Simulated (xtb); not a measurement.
## Run report: GaH2BrCl (charge −1), frequency calculation

System: GaH2BrCl, charge −1, SMILES [Cl][GaH2-][Br].
Method: GFN1-xTB (xtb 6.7.1).

The geometry was optimised with GFN1-xTB.

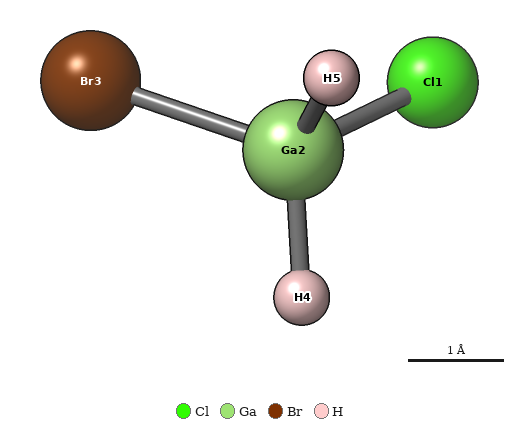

Fig. 1: The structure as given in the input (ball-and-stick view, seen at a tilt; atoms are numbered from 1 in the order of the input). Sticks mark near contacts.

## Input file (mol.coord)
```
$coord
     -3.091478556320     -0.808689397772      2.471516106614  cl
      0.027778974032      0.359898340435     -0.337259421462  ga
      3.346194740659     -2.600149763918      0.430611892018  br
     -1.119889495976     -0.021580672343     -3.012336826221  h
      0.837394337605      3.070521493598      0.447468249050  h
$end
```

## File .CHRG
```
-1
```

## File .UHF
```
0
```

## File xcontrol
```
$hess
   step=0.001
$end
```

Run on 1 thread of Intel Xeon @ 2.70GHz, 189 GiB of memory available, shared host.

Launch command:
```bash
xtb mol.coord --gfn 1 -I xcontrol --hess | tee out.txt
```

## What the program printed
```
* xtb version 6.7.1
   ID    Z sym.   atoms
    1   17 cl     1
    2   31 ga     2
    3   35 br     3
    4    1 h      4, 5

           -------------------------------------------------
          |                Calculation Setup                |
           -------------------------------------------------

          program call               : xtb mol.coord --gfn 1 -I xcontrol --hess
          coordinate file            : mol.coord
          omp threads                :                     1

           -------------------------------------------------
          |                 G F N 1 - x T B                 |
           -------------------------------------------------

      * Hamiltonian:
        H0-scaling (s, p, d)           1.850000    2.250000    2.000000
        zeta-weighting                 0.000000
      * Dispersion:
        s8                             2.400000
        a1                             0.630000
        a2                             5.000000
        s9                             0.000000
      * Repulsion:
        kExp                           1.500000
        rExp                           1.000000
      * Coulomb:
        alpha                          2.000000
        third order                    atomic
        anisotropic                    false
      * Halogen bond correction:
        rad-scale                      1.300000
        damping                        0.440000

          ...................................................
          :                      SETUP                      :
          :.................................................:
          :  # basis functions                  34          :
          :  # atomic orbitals                  31          :
          :  # shells                           13          :
          :  # electrons                        20          :
          :  # halogen bonds                     0          :
          :  max. iterations                   250          :
          :  Hamiltonian                  GFN1-xTB          :
          :  restarted?                      false          :
          :  GBSA solvation                  false          :
          :  PC potential                    false          :
          :  electronic temp.          300.0000000     K    :
          :  accuracy                    1.0000000          :
          :  -> integral cutoff          0.2500000E+02      :
          :  -> integral neglect         0.1000000E-07      :
          :  -> SCF convergence          0.1000000E-05 Eh   :
          :  -> wf. convergence          0.2000000E-04 e    :
          :  Broyden damping             0.4000000          :
          :  net charge                         -1          :
          :  unpaired electrons                  0          :
          ...................................................

 iter      E             dE          RMSdq      gap      omega  full diag
   1     -9.6181241 -0.961812E+01  0.152E+01    2.13       0.0  T
   2    -10.2889129 -0.670789E+00  0.726E+00    1.34       1.0  T
   3    -10.9367598 -0.647847E+00  0.291E+00    6.39       1.0  T
   4    -10.9468070 -0.100472E-01  0.195E+00    6.71       1.0  T
   5    -10.9538334 -0.702640E-02  0.693E-01    6.94       1.0  T
   6    -10.9540630 -0.229606E-03  0.234E-01    6.99       1.0  T
   7    -10.9543800 -0.317038E-03  0.488E-02    6.96       1.0  T
   8    -10.9543873 -0.730392E-05  0.209E-02    6.96       2.1  T
   9    -10.9543869  0.479126E-06  0.138E-02    6.96       3.2  T
  10    -10.9543874 -0.503252E-06  0.612E-04    6.96      73.1  T
  11    -10.9543874 -0.588226E-09  0.264E-04    6.96     169.4  T
  12    -10.9543874 -0.823057E-10  0.487E-05    6.96     917.9  T
  13    -10.9543874 -0.575540E-12  0.516E-06    6.96    8673.1  T

   *** convergence criteria satisfied after 13 iterations ***

         #    Occupation            Energy/Eh            Energy/eV
      -------------------------------------------------------------
         1        2.0000           -0.6995677             -19.0362
       ...           ...                  ...                  ...
         4        2.0000           -0.3064714              -8.3395
         5        2.0000           -0.3044366              -8.2841
         6        2.0000           -0.2993066              -8.1445
         7        2.0000           -0.2705196              -7.3612
         8        2.0000           -0.2591310              -7.0513
         9        2.0000           -0.2475380              -6.7359
        10        2.0000           -0.2418432              -6.5809 (HOMO)
        11                          0.0139047               0.3784 (LUMO)
        12                          0.0698028               1.8994
        13                          0.0897412               2.4420
        14                          0.0949828               2.5846
        15                          0.0994180               2.7053
       ...                                ...                  ...
        31                          1.1655727              31.7168
      -------------------------------------------------------------
                  HL-Gap            0.2557480 Eh            6.9593 eV
             Fermi-level           -0.1139692 Eh           -3.1013 eV

 SCC (total)                   0 d,  0 h,  0 min,  0.007 sec
 SCC setup                      ...        0 min,  0.000 sec (  1.245%)
 Dispersion                     ...        0 min,  0.000 sec (  1.022%)
 classical contributions        ...        0 min,  0.000 sec (  0.166%)
 integral evaluation            ...        0 min,  0.002 sec ( 23.165%)
 iterations                     ...        0 min,  0.003 sec ( 38.160%)
 molecular gradient             ...        0 min,  0.002 sec ( 34.477%)
 printout                       ...        0 min,  0.000 sec (  1.634%)

         :::::::::::::::::::::::::::::::::::::::::::::::::::::
         ::                     SUMMARY                     ::
         :::::::::::::::::::::::::::::::::::::::::::::::::::::
         :: total energy             -10.935136957710 Eh    ::
         :: gradient norm              0.000006412258 Eh/a0 ::
         :: HOMO-LUMO gap              6.959256002992 eV    ::
         ::.................................................::
         :: SCC energy               -10.954387372167 Eh    ::
         :: -> electrostatic           0.094469111672 Eh    ::
         :: repulsion energy           0.020864139454 Eh    ::
         :: dispersion energy         -0.001613724997 Eh    ::
         :: halogen bond corr.         0.000000000000 Eh    ::
         :: add. restraining           0.000000000000 Eh    ::
         :: total charge              -1.000000000000 e     ::
         :::::::::::::::::::::::::::::::::::::::::::::::::::::

           -------------------------------------------------
          |                Numerical Hessian                |
           -------------------------------------------------
step length          :   0.00100
SCC accuracy         :   0.30000
Hessian scale factor :   1.00000
frozen atoms in %    :   0.00000    0
RMS gradient         :   0.00001
estimated CPU  time      0.00 min

writing file <hessian>.

 projected vibrational frequencies (cm⁻¹)
eigval :       -0.00    -0.00    -0.00    -0.00    -0.00     0.00
eigval :      106.90   262.53   302.73   458.70   561.50   667.32
eigval :      761.22  1847.98  1924.90
           -------------------------------------------------
          |                Property Printout                |
           -------------------------------------------------

    * Orbital Energies and Occupations

         #    Occupation            Energy/Eh            Energy/eV
      -------------------------------------------------------------
         1        2.0000           -0.6995676             -19.0362
         2        2.0000           -0.5046071             -13.7311
         3        2.0000           -0.3768115             -10.2536
Molecule has the following symmetry elements: (sigma)
It seems to be the Cs point group
         4        2.0000           -0.3064714              -8.3395
         5        2.0000           -0.3044366              -8.2841
         6        2.0000           -0.2993066              -8.1445
         7        2.0000           -0.2705195              -7.3612
         8        2.0000           -0.2591310              -7.0513
         9        2.0000           -0.2475380              -6.7359
        10        2.0000           -0.2418432              -6.5809 (HOMO)
        11                          0.0139048               0.3784 (LUMO)
        12                          0.0698029               1.8994
        13                          0.0897412               2.4420
        14                          0.0949828               2.5846
        15                          0.0994181               2.7053
        16                          0.1167630               3.1773
        17                          0.1282165               3.4889
        18                          0.1371333               3.7316
        19                          0.1438801               3.9152
        20                          0.1594693               4.3394
        21                          0.1673888               4.5549
       ...                                ...                  ...
        31                          1.1655728              31.7168
      -------------------------------------------------------------
                  HL-Gap            0.2557479 Eh            6.9593 eV
             Fermi-level           -0.1139692 Eh           -3.1013 eV

  Mulliken/CM5 charges         n(s)   n(p)   n(d)
     1cl   -0.44579 -0.44164   1.904  5.549 -0.007
     2ga   -0.08443 -0.22318   1.181  1.431  0.472
     3br   -0.18355 -0.16362   1.904  5.295 -0.015
     4h    -0.14312 -0.08578   1.143  0.000  0.000
     5h    -0.14311 -0.08578   1.143  0.000  0.000

Wiberg/Mayer (AO) data.
largest (>0.10) Wiberg bond orders for each atom

 ---------------------------------------------------------------------------
     #   Z sym  total        # sym  WBO       # sym  WBO       # sym  WBO
 ---------------------------------------------------------------------------
     1  17 cl   0.961 --     2 ga   0.895
     2  31 ga   3.900 --     3 br   1.226     1 cl   0.895     5 h    0.889
                             4 h    0.889
     3  35 br   1.311 --     2 ga   1.226
     4   1 h    0.985 --     2 ga   0.889
     5   1 h    0.985 --     2 ga   0.889
 ---------------------------------------------------------------------------

Topologies differ in total number of bonds
Writing topology from bond orders to xtbtopo.mol

 dipole moment from electron density (au)
     X       Y       Z
   0.4722   0.8829  -1.0559  total (Debye):    3.699

           -------------------------------------------------
          |               Frequency Printout                |
           -------------------------------------------------
 projected vibrational frequencies (cm⁻¹)
eigval :       -0.00    -0.00    -0.00    -0.00    -0.00     0.00
eigval :      106.90   262.53   302.73   458.70   561.50   667.32
eigval :      761.22  1847.98  1924.90
 reduced masses (amu)
   1: 60.66   2: 72.97   3: 67.03   4: 66.02   5: 54.15   6: 49.08   7: 54.10   8: 47.07
   9: 74.15  10:  6.54  11:  1.52  12:  2.40  13:  1.92  14:  2.32  15:  1.36
 IR intensities (km·mol⁻¹)
   1:  0.26   2:  3.56   3:  4.18   4:  1.37   5:  2.90   6:  6.56   7:  4.84   8:144.99
   9: 32.54  10:157.04  11:  0.02  12:460.25  13:447.95  14:860.43  15:233.75
 Raman intensities (Ä⁴*amu⁻¹)
   1:  0.00   2:  0.00   3:  0.00   4:  0.00   5:  0.00   6:  0.00   7:  0.00   8:  0.00
   9:  0.00  10:  0.00  11:  0.00  12:  0.00  13:  0.00  14:  0.00  15:  0.00
 output can be read by thermo (or use thermo option).
 writing <g98.out> molden fake output.
 recommended (thermochemical) frequency scaling factor: 1.0
           -------------------------------------------------
          |             Thermodynamic Functions             |
           -------------------------------------------------

cs  symmetry found (for desy threshold:  0.10E+00) used in thermo

          ...................................................
          :                      SETUP                      :
          :.................................................:
          :  # frequencies                           9      :
          :  # imaginary freq.                       0      :
          :  linear?                             false      :
          :  only rotor calc.                    false      :
          :  symmetry                               cs      :
          :  rotational number                       1      :
          :  scaling factor                  1.0000000      :
          :  rotor cutoff                   50.0000000 cm⁻¹ :
          :  imag. cutoff                  -20.0000000 cm⁻¹ :
          :.................................................:

    mode    ω/cm⁻¹     T·S(HO)/kcal·mol⁻¹    T·S(FR)/kcal·mol⁻¹   T·S(vib)
   ------------------------------------------------------------------------
       1    106.90    -0.99118 ( 95.43%)    -0.83129 (  4.57%)    -0.98387
       2    262.53    -0.49042 ( 99.87%)    -0.56522 (  0.13%)    -0.49052
   ------------------------------------------------------------------------

   temp. (K)  partition function   enthalpy   heat capacity  entropy
                                   cal/mol     cal/K/mol   cal/K/mol   J/K/mol
 298.15  VIB   5.78                 1421.417      9.412      8.231
         ROT  0.302E+06              888.752      2.981     28.055
         INT  0.175E+07             2310.169     12.393     36.287
         TR   0.248E+28             1481.254      4.968     41.566
         TOT                        3791.4233    17.3612    77.8532   325.7380

       T/K    H(0)-H(T)+PV         H(T)/Eh          T*S/Eh         G(T)/Eh
   ------------------------------------------------------------------------
    298.15    0.604202E-02    0.217472E-01    0.369906E-01   -0.152434E-01
   ------------------------------------------------------------------------

         :::::::::::::::::::::::::::::::::::::::::::::::::::::
         ::                  THERMODYNAMIC                  ::
         :::::::::::::::::::::::::::::::::::::::::::::::::::::
         :: total free energy         -10.950380346082 Eh   ::
         ::.................................................::
         :: total energy              -10.935136957710 Eh   ::
         :: zero point energy           0.015705180328 Eh   ::
         :: G(RRHO) w/o ZPVE           -0.030948568699 Eh   ::
         :: G(RRHO) contrib.           -0.015243388371 Eh   ::
         :::::::::::::::::::::::::::::::::::::::::::::::::::::

           -------------------------------------------------
          | TOTAL ENERGY              -10.935136957710 Eh   |
          | TOTAL ENTHALPY            -10.913389759833 Eh   |
          | TOTAL FREE ENERGY         -10.950380346082 Eh   |
          | GRADIENT NORM               0.000006418377 Eh/α |
          | HOMO-LUMO GAP               6.959255932330 eV   |
           -------------------------------------------------

------------------------------------------------------------------------
------------------------------------------------------------------------
 total:
 *  cpu-time:     0 d,  0 h,  0 min,  0.160 sec
 * ratio c/w:     1.000 speedup
 SCF:
 *  cpu-time:     0 d,  0 h,  0 min,  0.007 sec
 * ratio c/w:     1.000 speedup
 analytical hessian:
 *  cpu-time:     0 d,  0 h,  0 min,  0.146 sec
 * ratio c/w:     1.000 speedup
```

## Standard error
```
normal termination of xtb
```

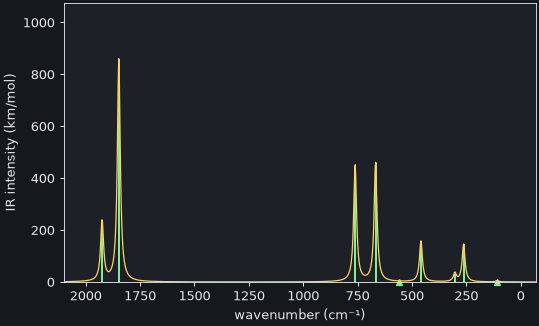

Fig. 2: Harmonic infrared spectrum, unscaled: sticks (degenerate modes added up, dark ones marked on the axis) with a Lorentzian envelope of 16 cm⁻¹ full width, scaled to the tallest stick. 9 modes from 107 to 1925 cm⁻¹, none imaginary. The strongest line is at 1848 cm⁻¹ (860 km/mol). All modes, in cm⁻¹ (km/mol): 107 (4.8), 263 (145), 303 (33), 459 (157), 562 (0.0), 667 (460), 761 (448), 1848 (860), 1925 (234).

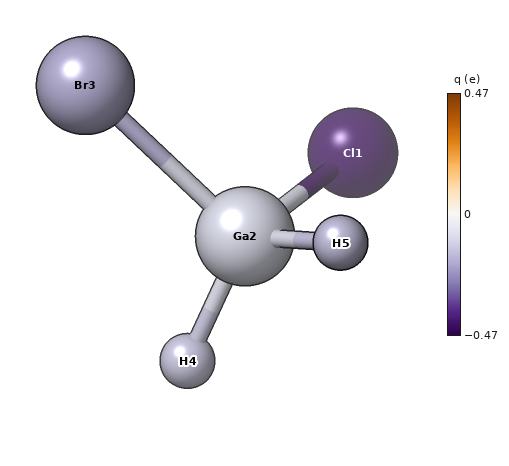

Fig. 3: Mulliken charges, as the colour of each atom (ball-and-stick view, seen at a tilt; atoms are numbered from 1 in the order of the input). By element: Cl −0.45, Ga −0.08, Br −0.18 and H −0.14 e.

## Summary

```tsv
quantity	value
outcome	converged
electrons treated	20
total energy	−10.935137 hartree
dispersion energy	−0.001614 hartree
basis functions	34
HOMO	−6.58 eV
LUMO	0.38 eV
zero-point energy	0.015705 hartree
wavenumbers, lowest and highest	107 and 1925 cm⁻¹
peak memory	0.071 GiB
```

## Remarks

Settings noted for this run: method = gfn1-xtb; task = frequencies; x = {"hess_step": 0.001}; geo = {"prev": "A"}.
